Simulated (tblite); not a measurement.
Run report: Ga10As11H32 (charge +1), geometry relaxation (part 1 of 4)

System: Ga10As11H32, charge +1.
Method: GFN2-xTB geometry optimisation, core atoms held, gas phase (tblite 0.8.0).

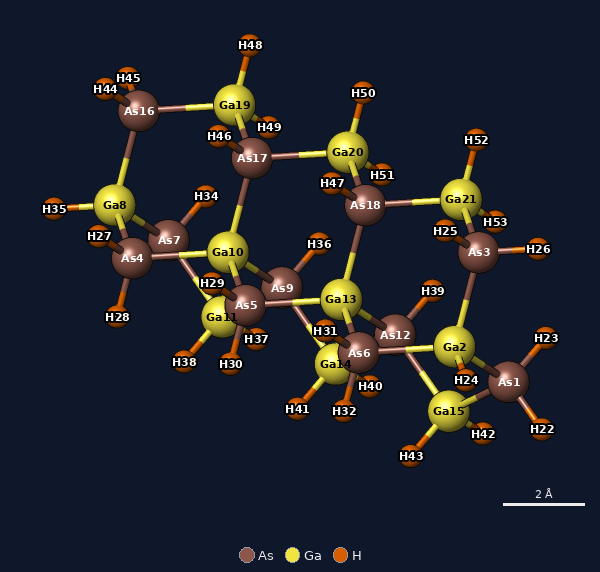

Fig. 1: The input geometry (ball-and-stick view, seen at a tilt; atoms are numbered from 1 in the order of the input). Sticks mark near contacts. Bond lengths as drawn: As–Ga 2.45 Å, As–H 1.52 Å and Ga–H 1.55 Å.

**Input**
```
{"job": {"kind": "relax", "xc": "GFN2-xTB", "basis": "xTB"}, "charge": 1, "multiplicity": 1}
As    -5.995900    -0.630900     1.722400
Ga    -5.995900    -0.630900    -0.725500
As    -5.995900     1.677000    -1.541400
As     3.997300    -1.784800    -1.541400
As     0.000000    -1.784800    -1.541400
As    -3.997300    -1.784800    -1.541400
As     5.995900    -0.630900     1.722400
Ga     5.995900    -0.630900    -0.725500
As     1.998600    -0.630900     1.722400
Ga     1.998600    -0.630900    -0.725500
Ga     3.997300    -1.784800     2.538300
As    -1.998600    -0.630900     1.722400
Ga    -1.998600    -0.630900    -0.725500
Ga     0.000000    -1.784800     2.538300
Ga    -3.997300    -1.784800     2.538300
As     5.995900     1.677000    -1.541400
As     1.998600     1.677000    -1.541400
As    -1.998600     1.677000    -1.541400
Ga     3.997300     2.830900    -0.725500
Ga    -0.000000     2.830900    -0.725500
Ga    -3.997300     2.830900    -0.725500
H     -7.237000    -1.347400     2.229000
H     -5.995900     0.802200     2.229000
H     -7.261500    -1.361500    -1.242100
H     -5.995900     1.677000    -3.061400
H     -7.237000     2.393500    -1.034700
H      3.997300    -1.784800    -3.061400
H      3.997300    -3.217800    -1.034700
H      0.000000    -1.784800    -3.061400
H     -0.000000    -3.217800    -1.034700
H     -3.997300    -1.784800    -3.061400
H     -3.997300    -3.217800    -1.034700
H      7.237000    -1.347400     2.229000
H      5.995900     0.802200     2.229000
H      7.261500    -1.361500    -1.242100
H      1.998600     0.802200     2.229000
H      3.997300    -1.784800     4.088300
H      3.997300    -3.246100     2.021600
H     -1.998600     0.802200     2.229000
H      0.000000    -1.784800     4.088300
H     -0.000000    -3.246100     2.021600
H     -3.997300    -1.784800     4.088300
H     -3.997300    -3.246100     2.021600
H      5.995900     1.677000    -3.061400
H      7.237000     2.393500    -1.034700
H      1.998600     1.677000    -3.061400
H     -1.998600     1.677000    -3.061400
H      3.997300     4.292200    -1.242100
H      3.997300     2.830900     0.824500
H      0.000000     4.292200    -1.242100
H     -0.000000     2.830900     0.824500
H     -3.997300     4.292200    -1.242100
H     -3.997300     2.830900     0.824500
```

The first line tells a small driver script what to run in tblite; the rest is the geometry in Å.

Launched with:
```bash
OMP_NUM_THREADS=4 python <driver script> task.json out
```

**Output**
```
step      E/eV     max force
  0   -1463.15984    0.697
  1   -1463.25914    0.634
  2   -1463.86810    0.981
  3   -1463.95125    0.700
  4   -1464.21397    0.280
  5   -1464.32084    0.289
  6   -1464.34156    0.275
  7   -1464.36526    0.231
  8   -1464.39290    0.177
  9   -1464.42160    0.259
 10   -1464.44508    0.285
 11   -1464.46434    0.270
 12   -1464.49122    0.311
 13   -1464.53416    0.293
 14   -1464.57553    0.247
 15   -1464.59710    0.217
 16   -1464.60799    0.139
 17   -1464.61425    0.133
 18   -1464.62302    0.127
 19   -1464.63329    0.165
 20   -1464.64272    0.169
 21   -1464.65207    0.156
 22   -1464.66544    0.174
 23   -1464.68412    0.158
 24   -1464.70092    0.112
 25   -1464.70822    0.095
 26   -1464.71028    0.070
 27   -1464.71201    0.068
 28   -1464.71486    0.084
 29   -1464.71857    0.105
 30   -1464.72235    0.111
 31   -1464.72581    0.130
 32   -1464.72990    0.125
 33   -1464.73573    0.096
 34   -1464.74210    0.091
 35   -1464.74632    0.102
 36   -1464.74809    0.106
 37   -1464.74931    0.102
 38   -1464.75136    0.090
 39   -1464.75412    0.086
 40   -1464.75696    0.096
 41   -1464.75914    0.101
 42   -1464.76116    0.082
 43   -1464.76375    0.080
 44   -1464.76686    0.100
 45   -1464.76963    0.115
 46   -1464.77187    0.120
 47   -1464.77470    0.120
 48   -1464.78014    0.116
 49   -1464.79035    0.160
 50   -1464.80358    0.201
 51   -1464.81497    0.180
 52   -1464.82204    0.208
 53   -1464.82630    0.173
 54   -1464.83069    0.139
 55   -1464.83661    0.072
 56   -1464.83960    0.069
 57   -1464.84159    0.066
 58   -1464.84321    0.065
 59   -1464.84605    0.062
 60   -1464.84986    0.082
 61   -1464.85334    0.097
 62   -1464.85573    0.097
 63   -1464.85766    0.116
 64   -1464.86024    0.063
 65   -1464.86369    0.046
 66   -1464.86524    0.051
 67   -1464.86600    0.063
 68   -1464.86640    0.055
 69   -1464.86681    0.035
 70   -1464.86720    0.023
 71   -1464.86747    0.022
 72   -1464.86763    0.023
 73   -1464.86782    0.024
 74   -1464.86814    0.026
 75   -1464.86854    0.025
 76   -1464.86886    0.026
 77   -1464.86905    0.021
 78   -1464.86923    0.018
```

**Trajectory as extended XYZ (Å, eV, eV/Å), 16 of the 24 frames kept, from step=0 to step=78**
```
53
Properties=species:S:1:pos:R:3:forces:R:3 step=0 energy=-1463.15984
As   -5.9959   -0.6309    1.7224    0.0940  -0.0950   0.0750
Ga   -5.9959   -0.6309   -0.7255   -1.0300   0.0160  -0.0360
As   -5.9959    1.6770   -1.5414    0.1410   0.1240   0.0680
As    3.9973   -1.7848   -1.5414    0.1690  -0.2520  -0.0030
As    0.0000   -1.7848   -1.5414    0.0000  -0.4160  -0.0450
As   -3.9973   -1.7848   -1.5414   -0.1690  -0.2520  -0.0030
As    5.9959   -0.6309    1.7224   -0.0940  -0.0950   0.0750
Ga    5.9959   -0.6309   -0.7255    1.0300   0.0160  -0.0360
As    1.9986   -0.6309    1.7224    0.0860   0.0570   0.2400
Ga    1.9986   -0.6309   -0.7255   -0.0330   0.6330   0.2510
Ga    3.9973   -1.7848    2.5383   -0.2100  -0.2160   0.8720
As   -1.9986   -0.6309    1.7224   -0.0860   0.0570   0.2400
Ga   -1.9986   -0.6309   -0.7255    0.0330   0.6330   0.2510
Ga    0.0000   -1.7848    2.5383    0.0000  -0.0940   0.7070
Ga   -3.9973   -1.7848    2.5383    0.2100  -0.2160   0.8720
As    5.9959    1.6770   -1.5414   -0.1410   0.1240   0.0680
As    1.9986    1.6770   -1.5414    0.0710   0.1330  -0.1730
As   -1.9986    1.6770   -1.5414   -0.0710   0.1330  -0.1730
Ga    3.9973    2.8309   -0.7255   -0.2070   0.9030  -0.0310
Ga    0.0000    2.8309   -0.7255    0.0000   0.6730   0.0230
Ga   -3.9973    2.8309   -0.7255    0.2070   0.9030  -0.0310
H    -7.2370   -1.3474    2.2290    0.2160   0.6610  -0.0420
H    -5.9959    0.8022    2.2290   -0.4590  -0.4040   0.0460
H    -7.2615   -1.3615   -1.2421   -0.1620  -0.2590  -0.1340
H    -5.9959    1.6770   -3.0614   -0.4750   0.2060   0.3410
H    -7.2370    2.3935   -1.0347    0.2070  -0.2430  -0.6110
H     3.9973   -1.7848   -3.0614    0.0310  -0.5020   0.2430
H     3.9973   -3.2178   -1.0347    0.0560   0.1510  -0.5920
H     0.0000   -1.7848   -3.0614    0.0000  -0.5060   0.1860
H     0.0000   -3.2178   -1.0347    0.0000   0.1100  -0.5920
H    -3.9973   -1.7848   -3.0614   -0.0310  -0.5020   0.2430
H    -3.9973   -3.2178   -1.0347   -0.0560   0.1510  -0.5920
H     7.2370   -1.3474    2.2290   -0.2160   0.6610  -0.0420
H     5.9959    0.8022    2.2290    0.4590  -0.4040   0.0460
H     7.2615   -1.3615   -1.2421    0.1620  -0.2590  -0.1340
H     1.9986    0.8022    2.2290    0.0010  -0.1630  -0.2680
H     3.9973   -1.7848    4.0883   -0.0010   0.1280   0.0690
H     3.9973   -3.2461    2.0216    0.0110  -0.1370  -0.4360
H    -1.9986    0.8022    2.2290   -0.0010  -0.1630  -0.2680
H     0.0000   -1.7848    4.0883    0.0000   0.1410   0.0370
H     0.0000   -3.2461    2.0216    0.0000  -0.1310  -0.4400
H    -3.9973   -1.7848    4.0883    0.0010   0.1280   0.0690
H    -3.9973   -3.2461    2.0216   -0.0110  -0.1370  -0.4360
H     5.9959    1.6770   -3.0614    0.4750   0.2060   0.3410
H     7.2370    2.3935   -1.0347   -0.2070  -0.2430  -0.6110
H     1.9986    1.6770   -3.0614    0.0170  -0.1140   0.0830
H    -1.9986    1.6770   -3.0614   -0.0170  -0.1140   0.0830
H     3.9973    4.2922   -1.2421   -0.0120   0.0080  -0.1450
H     3.9973    2.8309    0.8245    0.0340  -0.3560   0.2400
H     0.0000    4.2922   -1.2421    0.0000  -0.0080  -0.1740
H     0.0000    2.8309    0.8245    0.0000  -0.3310   0.1810
H    -3.9973    4.2922   -1.2421    0.0120   0.0080  -0.1450
H    -3.9973    2.8309    0.8245   -0.0340  -0.3560   0.2400
53
Properties=species:S:1:pos:R:3:forces:R:3 step=2 energy=-1463.86810
As   -5.9959   -0.6309    1.7224    0.9890  -0.1780  -0.5260
Ga   -5.9959   -0.6309   -0.7255   -1.4360  -0.2440  -0.2120
As   -5.9959    1.6770   -1.5414    0.9570  -0.3840   0.2330
As    3.9973   -1.7848   -1.5414    0.1800   0.2070   0.0570
As    0.0000   -1.7848   -1.5414    0.0000  -0.0820  -0.1130
As   -3.9973   -1.7848   -1.5414   -0.1800   0.2070   0.0570
As    5.9959   -0.6309    1.7224   -0.9890  -0.1780  -0.5260
Ga    5.9959   -0.6309   -0.7255    1.4360  -0.2440  -0.2120
As    1.9986   -0.6309    1.7224    0.0980  -0.4630   0.0110
Ga    1.9986   -0.6309   -0.7255   -0.0330   0.5950   0.2870
Ga    3.9973   -1.7848    2.5383   -0.2410  -0.5680   0.7620
As   -1.9986   -0.6309    1.7224   -0.0980  -0.4630   0.0110
Ga   -1.9986   -0.6309   -0.7255    0.0330   0.5950   0.2870
Ga    0.0000   -1.7848    2.5383    0.0000  -0.4200   0.5060
Ga   -3.9973   -1.7848    2.5383    0.2410  -0.5680   0.7620
As    5.9959    1.6770   -1.5414   -0.9570  -0.3840   0.2330
As    1.9986    1.6770   -1.5414    0.0870   0.0990  -0.0190
As   -1.9986    1.6770   -1.5414   -0.0870   0.0990  -0.0190
Ga    3.9973    2.8309   -0.7255   -0.2340   0.9040   0.2700
Ga    0.0000    2.8309   -0.7255    0.0000   0.6410   0.2210
Ga   -3.9973    2.8309   -0.7255    0.2340   0.9040   0.2700
H    -7.2004   -1.2100    2.2234   -0.9030  -0.1840   0.3340
H    -6.0954    0.7230    2.2415   -0.2630   0.5160   0.2410
H    -7.2908   -1.4145   -1.2689    0.2210   0.0120   0.0420
H    -6.0990    1.7213   -2.9952   -0.2700   0.0810  -0.4960
H    -7.2020    2.3461   -1.1630   -0.8610   0.3670   0.0440
H     4.0041   -1.8933   -3.0142    0.0320  -0.2510  -0.2980
H     4.0095   -3.1923   -1.1604    0.0490  -0.5510  -0.1030
H     0.0000   -1.8944   -3.0251    0.0000  -0.2560  -0.2080
H     0.0000   -3.2002   -1.1608    0.0000  -0.4720  -0.1440
H    -4.0041   -1.8933   -3.0142   -0.0320  -0.2510  -0.2980
H    -4.0095   -3.1923   -1.1604   -0.0490  -0.5510  -0.1030
H     7.2004   -1.2100    2.2234    0.9030  -0.1840   0.3340
H     6.0954    0.7230    2.2415    0.2630   0.5160   0.2410
H     7.2908   -1.4145   -1.2689   -0.2210   0.0120   0.0420
H     1.9989    0.7730    2.1725    0.0020   0.3930  -0.0510
H     3.9972   -1.7578    4.1017    0.0080   0.0270  -0.0560
H     4.0000   -3.2692    1.9287    0.0250   0.3000  -0.1660
H    -1.9989    0.7730    2.1725   -0.0020   0.3930  -0.0510
H     0.0000   -1.7549    4.0956    0.0000   0.0330  -0.0240
H     0.0000   -3.2681    1.9279    0.0000   0.2890  -0.1620
H    -3.9972   -1.7578    4.1017   -0.0080   0.0270  -0.0560
H    -4.0000   -3.2692    1.9287   -0.0250   0.3000  -0.1660
H     6.0990    1.7213   -2.9952    0.2700   0.0810  -0.4960
H     7.2020    2.3461   -1.1630    0.8610   0.3670   0.0440
H     2.0023    1.6518   -3.0455    0.0150  -0.0970  -0.1000
H    -2.0023    1.6518   -3.0455   -0.0150  -0.0970  -0.1000
H     3.9947    4.2929   -1.2723   -0.0020  -0.0560  -0.0100
H     4.0049    2.7532    0.8707    0.0440  -0.2520  -0.1900
H     0.0000    4.2896   -1.2788    0.0000  -0.0630  -0.0340
H     0.0000    2.7588    0.8595    0.0000  -0.2160  -0.1510
H    -3.9947    4.2929   -1.2723    0.0020  -0.0560  -0.0100
H    -4.0049    2.7532    0.8707   -0.0440  -0.2520  -0.1900
53
Properties=species:S:1:pos:R:3:forces:R:3 step=3 energy=-1463.95125
As   -5.9959   -0.6309    1.7224    0.7370  -0.1550  -0.3710
Ga   -5.9959   -0.6309   -0.7255   -1.4190  -0.2310  -0.2040
As   -5.9959    1.6770   -1.5414    0.7230  -0.2540   0.1770
As    3.9973   -1.7848   -1.5414    0.1790   0.0820   0.0200
As    0.0000   -1.7848   -1.5414    0.0000  -0.1800  -0.1330
As   -3.9973   -1.7848   -1.5414   -0.1790   0.0820   0.0200
As    5.9959   -0.6309    1.7224   -0.7370  -0.1550  -0.3710
Ga    5.9959   -0.6309   -0.7255    1.4190  -0.2310  -0.2040
As    1.9986   -0.6309    1.7224    0.0970  -0.3840   0.0390
Ga    1.9986   -0.6309   -0.7255   -0.0330   0.5930   0.2850
Ga    3.9973   -1.7848    2.5383   -0.2400  -0.5400   0.7680
As   -1.9986   -0.6309    1.7224   -0.0970  -0.3840   0.0390
Ga   -1.9986   -0.6309   -0.7255    0.0330   0.5930   0.2850
Ga    0.0000   -1.7848    2.5383    0.0000  -0.3900   0.5160
Ga   -3.9973   -1.7848    2.5383    0.2400  -0.5400   0.7680
As    5.9959    1.6770   -1.5414   -0.7230  -0.2540   0.1770
As    1.9986    1.6770   -1.5414    0.0870   0.1000  -0.0390
As   -1.9986    1.6770   -1.5414   -0.0870   0.1000  -0.0390
Ga    3.9973    2.8309   -0.7255   -0.2320   0.9010   0.2460
Ga    0.0000    2.8309   -0.7255    0.0000   0.6360   0.2010
Ga   -3.9973    2.8309   -0.7255    0.2320   0.9010   0.2460
H    -7.2126   -1.2167    2.2277   -0.6580  -0.0580   0.2330
H    -6.0954    0.7318    2.2440   -0.2590   0.3690   0.1880
H    -7.2873   -1.4127   -1.2676    0.1950  -0.0040   0.0310
H    -6.0989    1.7208   -3.0034   -0.2660   0.0800  -0.3620
H    -7.2137    2.3521   -1.1583   -0.6310   0.2370  -0.0350
H     4.0043   -1.8928   -3.0193    0.0310  -0.2490  -0.2240
H     4.0097   -3.1998   -1.1576    0.0470  -0.4250  -0.1410
H     0.0000   -1.8940   -3.0288    0.0000  -0.2560  -0.1580
H     0.0000   -3.2065   -1.1585    0.0000  -0.3730  -0.1740
H    -4.0043   -1.8928   -3.0193   -0.0310  -0.2490  -0.2240
H    -4.0097   -3.1998   -1.1576   -0.0470  -0.4250  -0.1410
H     7.2126   -1.2167    2.2277    0.6580  -0.0580   0.2330
H     6.0954    0.7318    2.2440    0.2590   0.3690   0.1880
H     7.2873   -1.4127   -1.2676   -0.1950  -0.0040   0.0310
H     1.9989    0.7787    2.1737    0.0020   0.3120  -0.0760
H     3.9973   -1.7583    4.1006    0.0070   0.0280  -0.0470
H     4.0002   -3.2649    1.9296    0.0240   0.2680  -0.1800
H    -1.9989    0.7787    2.1737   -0.0020   0.3120  -0.0760
H     0.0000   -1.7555    4.0951    0.0000   0.0340  -0.0210
H     0.0000   -3.2640    1.9290    0.0000   0.2590  -0.1750
H    -3.9973   -1.7583    4.1006   -0.0070   0.0280  -0.0470
H    -4.0002   -3.2649    1.9296   -0.0240   0.2680  -0.1800
H     6.0989    1.7208   -3.0034    0.2660   0.0800  -0.3620
H     7.2137    2.3521   -1.1583    0.6310   0.2370  -0.0350
H     2.0024    1.6515   -3.0472    0.0150  -0.0970  -0.0800
H    -2.0024    1.6515   -3.0472   -0.0150  -0.0970  -0.0800
H     3.9948    4.2922   -1.2714   -0.0040  -0.0490  -0.0140
H     4.0052    2.7526    0.8670    0.0430  -0.2540  -0.1600
H     0.0000    4.2889   -1.2780    0.0000  -0.0570  -0.0380
H     0.0000    2.7585    0.8566    0.0000  -0.2180  -0.1270
H    -3.9948    4.2922   -1.2714    0.0040  -0.0490  -0.0140
H    -4.0052    2.7526    0.8670   -0.0430  -0.2540  -0.1600
53
Properties=species:S:1:pos:R:3:forces:R:3 step=5 energy=-1464.32084
As   -5.9959   -0.6309    1.7224   -0.3370   0.1040   0.3070
Ga   -5.9959   -0.6309   -0.7255   -1.4920  -0.2690  -0.2400
As   -5.9959    1.6770   -1.5414   -0.3190   0.2800  -0.2570
As    3.9973   -1.7848   -1.5414    0.1690  -0.6250  -0.3160
As    0.0000   -1.7848   -1.5414    0.0000  -0.7950  -0.4260
As   -3.9973   -1.7848   -1.5414   -0.1690  -0.6250  -0.3160
As    5.9959   -0.6309    1.7224    0.3370   0.1040   0.3070
Ga    5.9959   -0.6309   -0.7255    1.4920  -0.2690  -0.2400
As    1.9986   -0.6309    1.7224    0.1010  -0.0980   0.1130
Ga    1.9986   -0.6309   -0.7255   -0.0360   0.5430   0.2910
Ga    3.9973   -1.7848    2.5383   -0.2480  -0.4790   0.7380
As   -1.9986   -0.6309    1.7224   -0.1010  -0.0980   0.1130
Ga   -1.9986   -0.6309   -0.7255    0.0360   0.5430   0.2910
Ga    0.0000   -1.7848    2.5383    0.0000  -0.2960   0.4470
Ga   -3.9973   -1.7848    2.5383    0.2480  -0.4790   0.7380
As    5.9959    1.6770   -1.5414    0.3190   0.2800  -0.2570
As    1.9986    1.6770   -1.5414    0.0960   0.0850  -0.1250
As   -1.9986    1.6770   -1.5414   -0.0960   0.0850  -0.1250
Ga    3.9973    2.8309   -0.7255   -0.2400   0.8520   0.2020
Ga    0.0000    2.8309   -0.7255    0.0000   0.5440   0.1280
Ga   -3.9973    2.8309   -0.7255    0.2400   0.8520   0.2020
H    -7.2972   -1.1644    2.2605    0.1890   0.1260  -0.1790
H    -6.1794    0.7524    2.2777   -0.0400  -0.0630  -0.0900
H    -7.2714   -1.4378   -1.2753    0.1760   0.0200   0.0390
H    -6.1855    1.7524   -3.0285   -0.0370  -0.0440   0.0630
H    -7.2947    2.3669   -1.2206    0.1700  -0.1930  -0.0400
H     4.0122   -1.9789   -3.0318    0.0250   0.0080  -0.0010
H     4.0226   -3.2528   -1.2353    0.0310   0.0490  -0.0240
H     0.0000   -1.9816   -3.0363    0.0000  -0.0060  -0.0190
H     0.0000   -3.2551   -1.2415    0.0000   0.0090  -0.0330
H    -4.0122   -1.9789   -3.0318   -0.0250   0.0080  -0.0010
H    -4.0226   -3.2528   -1.2353   -0.0310   0.0490  -0.0240
H     7.2972   -1.1644    2.2605   -0.1890   0.1260  -0.1790
H     6.1794    0.7524    2.2777    0.0400  -0.0630  -0.0900
H     7.2714   -1.4378   -1.2753   -0.1760   0.0200   0.0390
H     1.9994    0.8129    2.1358    0.0030   0.0470  -0.1310
H     3.9982   -1.7421    4.0997    0.0020  -0.0360  -0.0400
H     4.0052   -3.2349    1.8596    0.0230   0.2370  -0.1120
H    -1.9994    0.8129    2.1358   -0.0030   0.0470  -0.1310
H     0.0000   -1.7369    4.0951    0.0000  -0.0320  -0.0290
H     0.0000   -3.2349    1.8594    0.0000   0.2270  -0.0980
H    -3.9982   -1.7421    4.0997   -0.0020  -0.0360  -0.0400
H    -4.0052   -3.2349    1.8596   -0.0230   0.2370  -0.1120
H     6.1855    1.7524   -3.0285    0.0370  -0.0440   0.0630
H     7.2947    2.3669   -1.2206   -0.1700  -0.1930  -0.0400
H     2.0063    1.6250   -3.0521    0.0120  -0.0820  -0.0280
H    -2.0063    1.6250   -3.0521   -0.0120  -0.0820  -0.0280
H     3.9930    4.2853   -1.2869   -0.0090  -0.0200   0.0470
H     4.0154    2.6783    0.8639    0.0400  -0.1820  -0.1570
H     0.0000    4.2791   -1.3002    0.0000  -0.0330   0.0290
H     0.0000    2.6925    0.8534    0.0000  -0.1400  -0.1200
H    -3.9930    4.2853   -1.2869    0.0090  -0.0200   0.0470
H    -4.0154    2.6783    0.8639   -0.0400  -0.1820  -0.1570
```

Cost: the GFN2-xTB geometry optimisation behind this (53 atoms in its input) took 7.8 s (wall time) on 4 threads of Arm Neoverse V1, with a peak memory of 0.16 GiB. The host was shared, so the time is rough.
